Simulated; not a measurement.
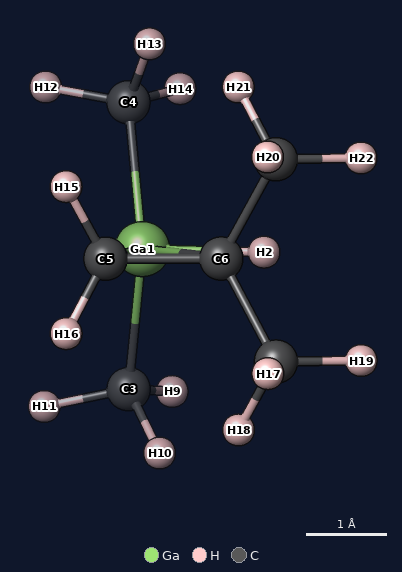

Starting structure of C₆H₁₅Ga (coarse preliminary run). Style: ball-and-stick. Shown from a free direction.

The reaction that was planned forms Ga1–C5, H2–C6 and breaks Ga1–H2 (atoms numbered from 1 in input order).

Theory: RKS PBE0-D4/def2-SVP.

Input file:
```yaml
crystal:
  periodic: [false, false, false]
  atoms:
    - {symbol: Ga, position_ang: [-1.013747, -0.640978, -0.352419]}
    - {symbol: H, position_ang: [0.636465, -0.455554, -0.653917]}
    - {symbol: C, position_ang: [-1.148679, -2.399115, 0.529159]}
    - {symbol: C, position_ang: [-1.884847, 0.119542, -1.948910]}
    - {symbol: C, position_ang: [-0.429840, 0.928921, 1.074327]}
    - {symbol: C, position_ang: [0.827294, 0.637230, 0.402545]}
    - {symbol: C, position_ang: [1.880208, -0.088295, 1.206656]}
    - {symbol: C, position_ang: [1.361029, 1.690642, -0.539112]}
    - {symbol: H, position_ang: [-1.092378, -3.219113, -0.202514]}
    - {symbol: H, position_ang: [-0.342124, -2.538524, 1.264039]}
    - {symbol: H, position_ang: [-2.108141, -2.481221, 1.062878]}
    - {symbol: H, position_ang: [-2.965299, 0.232126, -1.768855]}
    - {symbol: H, position_ang: [-1.479128, 1.113554, -2.188718]}
    - {symbol: H, position_ang: [-1.750451, -0.529468, -2.827346]}
    - {symbol: H, position_ang: [-0.903821, 1.887530, 0.843001]}
    - {symbol: H, position_ang: [-0.527815, 0.594572, 2.111468]}
    - {symbol: H, position_ang: [2.309885, 0.622110, 1.933066]}
    - {symbol: H, position_ang: [1.446640, -0.922726, 1.774945]}
    - {symbol: H, position_ang: [2.692061, -0.475161, 0.573752]}
    - {symbol: H, position_ang: [1.753057, 2.526616, 0.064561]}
    - {symbol: H, position_ang: [0.566719, 2.090529, -1.184552]}
    - {symbol: H, position_ang: [2.172813, 1.306683, -1.173955]}
basis:
  gaussian: {orbitals: def2-SVP}
hamiltonian: {xc: pbe0, dispersion: d4}
saddle:
  f_tol: 0.04
  max_steps: 70
  order_check: false
  mode_guess:
    - [-0.7124, 0.6036, 0.8271]
    - [1.1023, 0.8232, 0.5110]
    - [0.0000, 0.0000, 0.0000]
    - [0.0000, 0.0000, 0.0000]
    - [-0.2654, -0.7135, -0.6484]
    - [-0.1246, -0.7134, -0.6896]
    - [0.0000, 0.0000, 0.0000]
    - [0.0000, 0.0000, 0.0000]
    - [0.0000, 0.0000, 0.0000]
    - [0.0000, 0.0000, 0.0000]
    - [0.0000, 0.0000, 0.0000]
    - [0.0000, 0.0000, 0.0000]
    - [0.0000, 0.0000, 0.0000]
    - [0.0000, 0.0000, 0.0000]
    - [0.0000, 0.0000, 0.0000]
    - [0.0000, 0.0000, 0.0000]
    - [0.0000, 0.0000, 0.0000]
    - [0.0000, 0.0000, 0.0000]
    - [0.0000, 0.0000, 0.0000]
    - [0.0000, 0.0000, 0.0000]
    - [0.0000, 0.0000, 0.0000]
    - [0.0000, 0.0000, 0.0000]
```

Question: Where does the saddle-point search end?

Answer: The largest move after the best rigid fit is that of H2, 0.21 Å. By element the largest moves are H 0.21 Å, Ga 0.17 Å, C 0.09 Å. Some distances before and after: Ga1–C5 2.200 → 2.146 Å, C5–C6 1.455 → 1.418 Å, Ga1–C6 2.365 → 2.341 Å, Ga1–H2 1.688 → 1.676 Å. Bond angles that change, for instance: H2–Ga1–C6 40.2° → 47.4°, H2–Ga1–C5 77.2° → 83.9°, H2–Ga1–C3 104.2° → 108.2°. The search converged after 17 steps with a largest force component of 0.00082 eV/Å and a curvature of −6.13 eV/Å² along the mode that it followed. The run took about 500 s of wall time on a shared GPU.

The structure at the end:

```xyz
22

Ga   -0.8611   -0.6727   -0.4288
H     0.7717   -0.5423   -0.7853
C    -1.1465   -2.3663    0.5477
C    -1.8835    0.1427   -1.9096
C    -0.4349    0.8611    1.0097
C     0.8477    0.6743    0.4343
C     1.8896   -0.0698    1.2257
C     1.3656    1.7149   -0.5220
H    -1.1227   -3.2239   -0.1415
H    -0.3707   -2.5265    1.3117
H    -2.1249   -2.3609    1.0523
H    -2.9225    0.3357   -1.6009
H    -1.4399    1.0985   -2.2271
H    -1.9059   -0.5253   -2.7839
H    -1.0074    1.7503    0.7315
H    -0.6256    0.4500    2.0049
H     2.3099    0.6249    1.9734
H     1.4542   -0.9199    1.7682
H     2.7080   -0.4356    0.5902
H     1.7396    2.5670    0.0716
H     0.5703    2.0904   -1.1801
H     2.1888    1.3333   -1.1418
```

After the run, drawn alike:

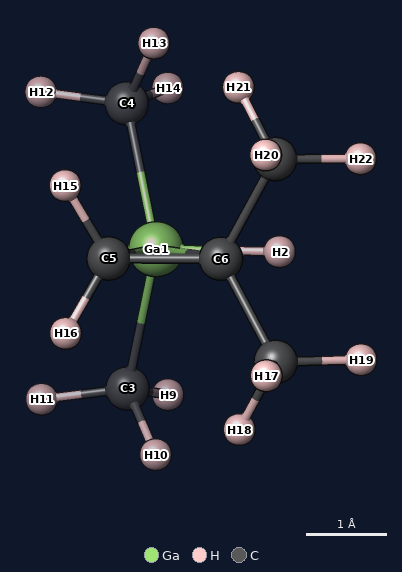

Hardware used: one NVIDIA H100 GPU, with 4 threads (processor not recorded). The GPU was shared, and the program was a development build.
